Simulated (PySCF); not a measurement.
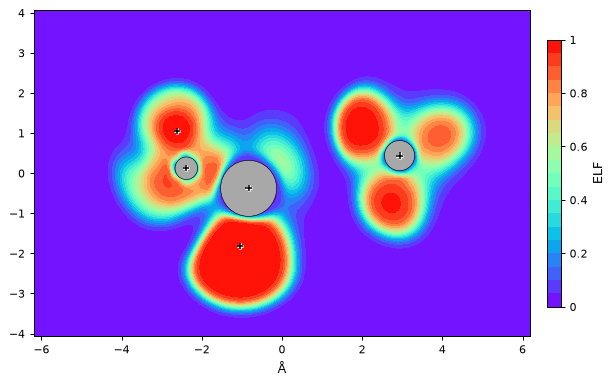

The ELF on a plane through atoms (crosses mark nuclei in the plane; grey discs cover the cores).

Method: CAM-B3LYP/def2-SVPD, SCF density, gas phase (PySCF 2.14.0).

Candidates:
A. C2H5GaS2 (SMILES C1C[S][GaH][S]1)
B. C3H12OSi2 (SMILES CCC[SiH2][SiH2]O)

**Which candidate gave the map?**

Candidate B: C3H12OSi2 on the plane of atoms O6, Si5 and H16, which holds C, Si, O and H. Si–O (1.63 Å): the ELF peaks at about 0.90 between the atoms: a shared but strongly polarised pair.

Of two timed runs behind this (TDDFT CAM-B3LYP/def2-SVPD; inputs of 10 to 18 atoms), the shorter needed 53 s of wall time and the longer 1.8 min, on one thread of Arm Neoverse N1. The hosts were shared with other jobs.
